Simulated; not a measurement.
# LiGd2Mg2: single-point calculation

- system: LiGd2Mg2 (slab, 5 atoms in the cell)
- method: DFT, PBE-sol, plane waves, PAW

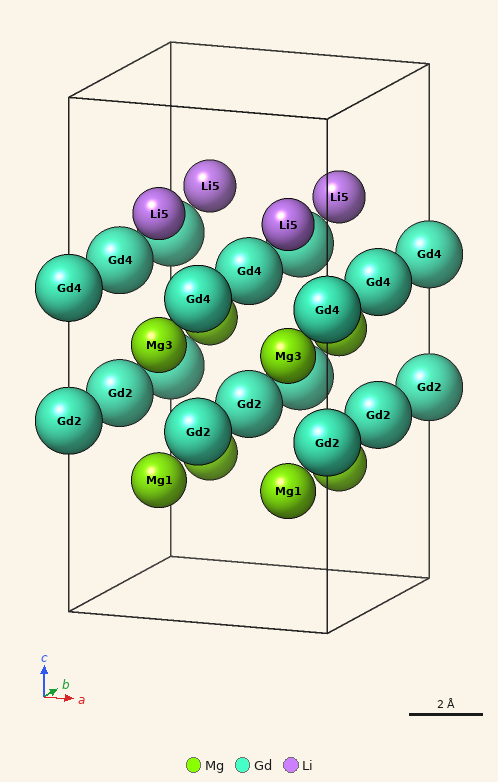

Figure 1. The structure as given in the input (spheres-only view of the 2 × 2 repeat of the cell, with the vacuum cut short, seen slightly off an axis; atoms are numbered from 1 in the order of the input).

**Input**
```yaml
crystal:
  lattice:
    - [3.8339992413, 0.0, 0.0]
    - [0.0, 3.8339992413, 0.0]
    - [0.0, 0.0, 24.750998862]
  atoms:
    - { symbol: Mg, position: [0.5, 0.5, 0.3434204837] }
    - { symbol: Gd, position: [0.0, 0.0, 0.420871888], spin: 7.9 }
    - { symbol: Mg, position: [0.5, 0.5, 0.4977631648] }
    - { symbol: Gd, position: [0.0, 0.0, 0.572551198], spin: 7.79 }
    - { symbol: Li, position: [0.5, 0.5, 0.6477710152], spin: 1.0 }
basis:
  ecutwfc: 420
kpoints:
  mp_grid: { grid: [8, 8, 1] }
hamiltonian:
  xc: PBE-sol
scf:
  occupations: { method: gaussian, width: 0.1 }
  lower_state_search: "off"
  max_iter: 60
output:
  forces: true
  eigenvalues: true
magnetization:
  spin_polarized: true
efield:
  axis: 3
  dipole_correction: true
  ramp_width: 0.04
```

Machine: 4 threads of Arm Neoverse V1, 24 GiB of memory available, shared host.

Run as:
```bash
dft run input.yaml --threads 4 --pin off --max-ram 10240MiB --backend cpu --events-out ev --progress --plain --runs-dir out
```

**Output**
```
Error: YAML parse error: error: line 17 column 7: hamiltonian.xc: unknown variant `PBE-sol`, expected one of `lda`, `lda-pw`, `pw92`, `pbe`, `pbesol`, `rpbe`, `revpbe`, `blyp`, `pbe0`, `revpbe0`, `b3lyp`, `b3lyp5`, `hse06`, `wpbeh`, `hiss`, `lc_wpbe`, `cam_b3lyp`, `hf`, `r2scan`, `r2scanh`, `r2scan0`, `r2scan50`
  --> <input>:17:7
   |
15 |   mp_grid: { grid: [8, 8, 1] }
16 | hamiltonian:
17 |   xc: PBE-sol
   |       ^ hamiltonian.xc: unknown variant `PBE-sol`, expected one of `lda`, `lda-pw`, `pw92`, `pbe`, `pbesol`, `rpbe`, `revpbe`, `blyp`, `pbe0`, `revpbe0`, `b3lyp`, `b3lyp5`, `hse06`, `wpbeh`, `hiss`, `lc_wpbe`, `cam_b3lyp`, `hf`, `r2scan`, `r2scanh`, `r2scan0`, `r2scan50`
18 | scf:
19 |   occupations: { method: gaussian, width: 0.1 }
   |
```

**Outcome**

| quantity | value |
| --- | --- |
| outcome | refused by the program |

**Diagnosis**

This input holds a deliberate fault: an unknown functional (`hamiltonian.xc`). The program refused the input: “YAML parse error: error: line 17 column 7: hamiltonian.xc: unknown variant `PBE-sol`, expected one of `lda`, `lda-pw`, `pw92`, `pbe`, `pbesol`, `rpbe`, `revpbe`, `blyp`, `pbe0`, `revpbe0`, `b3lyp`, `b3lyp5`, `hse06`, `wpbeh`, `hiss`, `lc_wpbe`, `cam_b3lyp`, `hf`, `r2scan`, `r2scanh`, `r2scan0`, `r2scan50` …”

The run behind this (5 atoms in its input) lasted 0.03 s of wall time on 4 threads of Arm Neoverse V1. The machine was shared with other jobs. The program was a development build.
